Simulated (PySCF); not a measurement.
## Run report: C5H5O3P, NMR shielding calculation

System: C5H5O3P.
Method: GIAO PBE0/pcSseg-1 NMR shielding, non-relativistic, gas phase (PySCF 2.14.0).

The geometry comes from this level: GFN2-xTB. Figures and captions count atoms from 1; the log counts them from 0 in places.

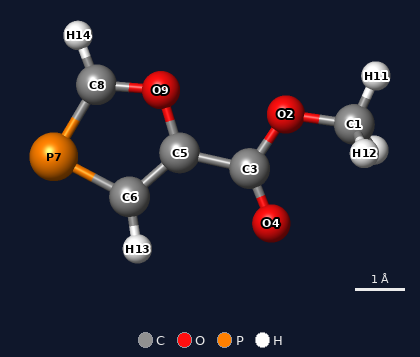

*The input geometry (ball-and-stick view, seen at a tilt; atoms are numbered from 1 in the order of the input).*

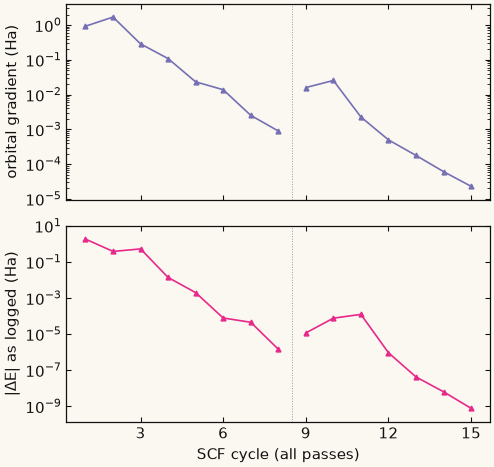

*Convergence of the self-consistent field: orbital gradient and size of the energy change against the SCF cycle. The dotted line marks the change from a coarse to the final integration grid.*

The first 8 cycles use a coarse grid, the final grid takes over at cycle 9, and the field converges after 15 cycles in all.

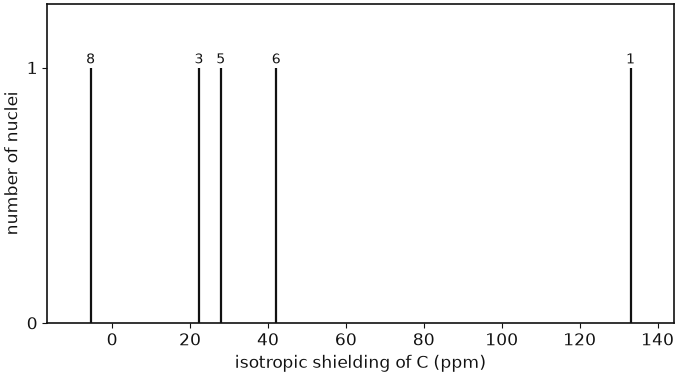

*Isotropic shieldings of the carbon nuclei in this fixed geometry, labelled by atom number; shielding grows to the right, so chemical shift grows to the left.*

The least shielded is C8 (−5.5 ppm), the most shielded C1 (133.1 ppm).

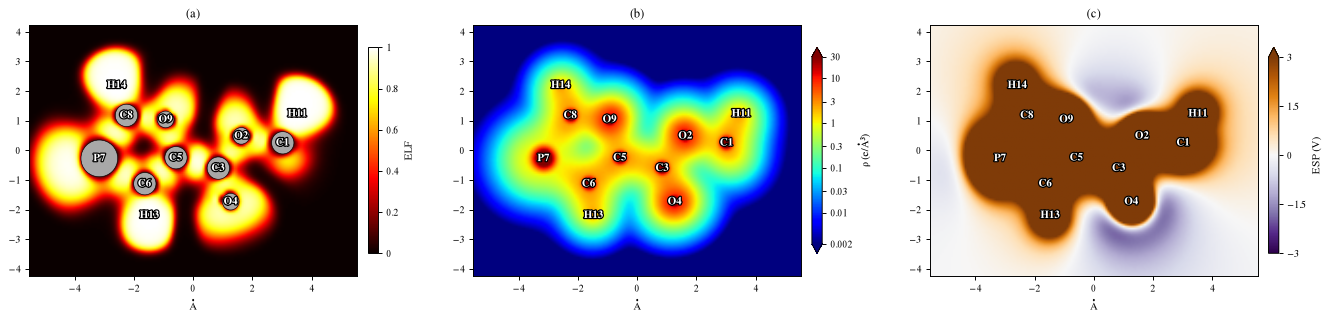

*(a) electron localisation function; (b) electron density; (c) molecular electrostatic potential on the plane of atoms O2, C3 and C5. Grey discs, where drawn, cover atomic cores.*

C–O (1.21 Å): ρ at the midpoint is about 3.3 e/Å³; the ELF peaks at about 0.85 between the atoms; a double or triple bond. C–C (1.37 Å): ρ at the midpoint is about 2.2 e/Å³; the ELF peaks at about 0.95 between the atoms, as expected for localised, shared-pair bonding. C–H (1.07 Å): ρ is about 2.1 e/Å³ halfway; the ELF climbs to about 1 towards the hydrogen, as it does in any bond to H (a covalent bond by its length).

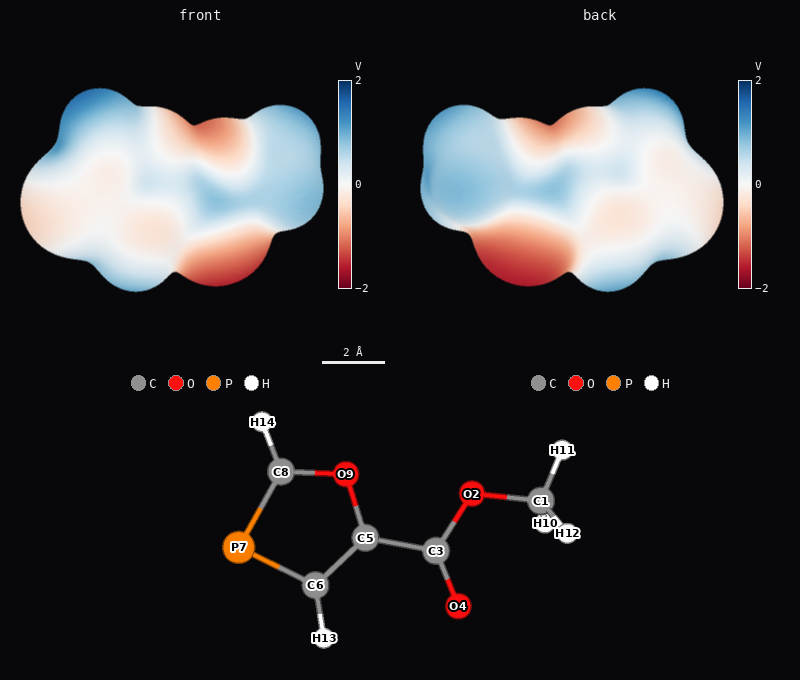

*The molecular electrostatic potential painted on the density surface at 0.002 e/bohr³, seen at a tilt and from behind; the colour scale runs from red (negative) to blue (positive). The bare structure is drawn below in the same view.*

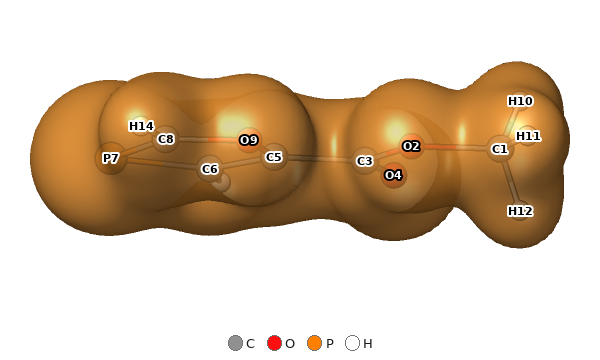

*Isosurface of the electron density at 0.2 e/Å³ (orange), seen from the side.*

At this value the surface is in one piece. On the grid the lowest density along these lines, outside the cores, is 2.9 e/Å³ (C–O, 1.21 Å), 2.2 e/Å³ (C–C, 1.37 Å), 1.2 e/Å³ (C–P, 1.72 Å) and 1.9 e/Å³ (C–H, 1.07 Å).

The input that produced these results follows, with the program's output.

Input file:
```
{"job": {"kind": "nmr", "xc": "PBE0", "basis": "pcSseg-1"}, "charge": 0, "multiplicity": 1}
C     -2.675877     0.425889    -0.397937
O     -1.262308     0.548038    -0.356697
C     -0.602114    -0.480270     0.186532
O     -1.129735    -1.471600     0.626701
C      0.852820    -0.253893     0.181972
C      1.809253    -1.107925     0.664120
P      3.421078    -0.437349     0.454139
C      2.657537     0.924972    -0.259842
O      1.330567     0.884984    -0.334705
H     -3.076986     0.321521     0.612360
H     -3.042632     1.336269    -0.864570
H     -2.964491    -0.450575    -0.981963
H      1.570969    -2.056885     1.106505
H      3.111241     1.816349    -0.658780
```

The first line tells a small driver script what to run in PySCF; the rest is the geometry in Å.

Launched with:
```bash
OMP_NUM_THREADS=1 python <driver script> task.json out
```

Output:
```
coarse grid: 13416 points
cycle   1  E = -759.6515388604  dE =  1.851e+00  |g| = 9.258e-01  |ddm| = 3.711e+00
cycle   2  E = -759.2698501952  dE =  3.817e-01  |g| = 1.700e+00  |ddm| = 2.103e+00
cycle   3  E = -759.7950136087  dE = -5.252e-01  |g| = 2.877e-01  |ddm| = 1.582e+00
cycle   4  E = -759.8087927996  dE = -1.378e-02  |g| = 1.086e-01  |ddm| = 2.698e-01
cycle   5  E = -759.8107729227  dE = -1.980e-03  |g| = 2.327e-02  |ddm| = 7.508e-02
cycle   6  E = -759.8108506517  dE = -7.773e-05  |g| = 1.383e-02  |ddm| = 2.792e-02
cycle   7  E = -759.8108956840  dE = -4.503e-05  |g| = 2.533e-03  |ddm| = 1.374e-02
cycle   8  E = -759.8108971287  dE = -1.445e-06  |g| = 8.974e-04  |ddm| = 3.370e-03
final grid: 128456 points
cycle   9  E = -759.8957770342  dE = -1.151e-05  |g| = 1.593e-02  |ddm| = 3.051e-02
cycle  10  E = -759.8957010160  dE =  7.602e-05  |g| = 2.551e-02  |ddm| = 2.914e-02
cycle  11  E = -759.8958242230  dE = -1.232e-04  |g| = 2.269e-03  |ddm| = 1.929e-02
cycle  12  E = -759.8958251433  dE = -9.203e-07  |g| = 4.992e-04  |ddm| = 1.712e-03
cycle  13  E = -759.8958251852  dE = -4.187e-08  |g| = 1.778e-04  |ddm| = 4.618e-04
cycle  14  E = -759.8958251915  dE = -6.310e-09  |g| = 6.095e-05  |ddm| = 1.839e-04
cycle  15  E = -759.8958251923  dE = -7.624e-10  |g| = 2.300e-05  |ddm| = 7.634e-05
converged SCF energy = -759.8958251923

GIAO shielding tensors (ppm)
atom      isotropic    diamagn.    paramagn.     s11        s22        s33       span
  0 C      133.067     242.624    -109.558    103.746    117.534    177.919     74.173
  1 O      151.876     402.907    -251.031    -29.489    240.737    244.380    273.870
  2 C       22.286     249.464    -227.178    -72.802     69.579     70.081    142.882
  3 O      -77.751     403.998    -481.750   -323.437   -222.164    312.347    635.785
  4 C       27.877     255.075    -227.198    -50.697     46.849     87.480    138.177
  5 C       42.125     259.418    -217.293    -74.784     35.142    166.017    240.801
  6 P      179.755     966.098    -786.342    -37.887    113.492    463.661    501.549
  7 C       -5.526     255.253    -260.779   -155.584     38.752    100.254    255.839
  8 O      -25.846     399.554    -425.399   -262.338    -62.761    247.562    509.900
  9 H       27.559      28.235      -0.676     23.829     25.297     33.552      9.723
 10 H       27.720      28.066      -0.346     23.557     26.469     33.133      9.575
 11 H       27.553      28.229      -0.676     23.826     25.294     33.538      9.712
 12 H       23.122      31.981      -8.859     20.929     21.507     26.931      6.002
 13 H       22.701      29.039      -6.338     20.193     21.575     26.334      6.141
```

Key numbers:

| quantity | value |
| --- | --- |
| outcome | converged |
| total energy | −759.895825 hartree |
| HOMO | −7.30 eV |
| LUMO | −1.62 eV |
| dipole moment | 2.00 D |
| isotropic shielding, C | −5.5 to 133.1 ppm |
| isotropic shielding, O | −77.8 to 151.9 ppm |
| isotropic shielding, P | 179.8 ppm |
| isotropic shielding, H | 22.7 to 27.7 ppm |
| hardware | 1 CPU thread, shared host |
| wall time | 40 s |
| peak memory | 0.83 GiB |

Hardware used: one thread of Arm Neoverse V1. The machine was shared with other jobs.
